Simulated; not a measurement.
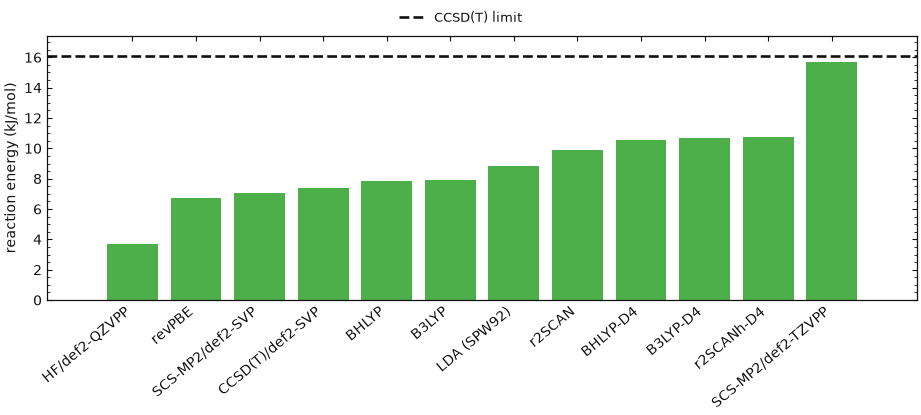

Electronic reaction energy of C₄H₁₀Ge (C[CH2][Ge][CH2]C) [singlet] + H₂S₂ (SS) → C₂H₆S₂ (CCSS) + C₂H₆Ge (C[CH2][GeH]) [singlet] (SMILES in brackets) at several levels (functionals in def2-TZVPP unless a basis is named), isolated molecules at PBE0-D4 triple-zeta geometries, minima by their frequencies, no zero-point or thermal terms. The line is frozen-core CCSD(T) at the basis limit (MP2 extrapolated from triple and quadruple zeta, plus CCSD(T) less MP2 in a smaller set). No dispersion term is added to revPBE, BHLYP, B3LYP and r2SCAN. The distance of SCS-MP2/def2-SVP, CCSD(T)/def2-SVP and SCS-MP2/def2-TZVPP to the limit includes basis error.

> What do zero-point energy and temperature add?

Zero-point change −0.9 kJ/mol; at 298.15 K and 1 bar the CCSD(T) limit plus thermal terms gives an enthalpy of reaction of 13.9 and a free energy of 14.1 kJ/mol (harmonic PBE0-D4 modes, ideal gas).

> Give the values.

| level | kJ/mol | less CCSD(T) limit |
| --- | --- | --- |
| HF/def2-QZVPP | 3.7 | −12.4 |
| revPBE | 6.7 | −9.4 |
| SCS-MP2/def2-SVP | 7.1 | −9.1 |
| CCSD(T)/def2-SVP | 7.4 | −8.7 |
| BHLYP | 7.8 | −8.3 |
| B3LYP | 7.9 | −8.2 |
| LDA (SPW92) | 8.8 | −7.3 |
| r2SCAN | 9.9 | −6.2 |
| BHLYP-D4 | 10.6 | −5.5 |
| B3LYP-D4 | 10.7 | −5.4 |
| r2SCANh-D4 | 10.8 | −5.3 |
| SCS-MP2/def2-TZVPP | 15.7 | −0.5 |
| CCSD(T) limit | 16.1 | 0.0 |

Known limits of this run: no scalar relativity up to krypton; outer-core shells are correlated without core-valence functions, which makes the correlated values less sure; one conformer of each flexible molecule.
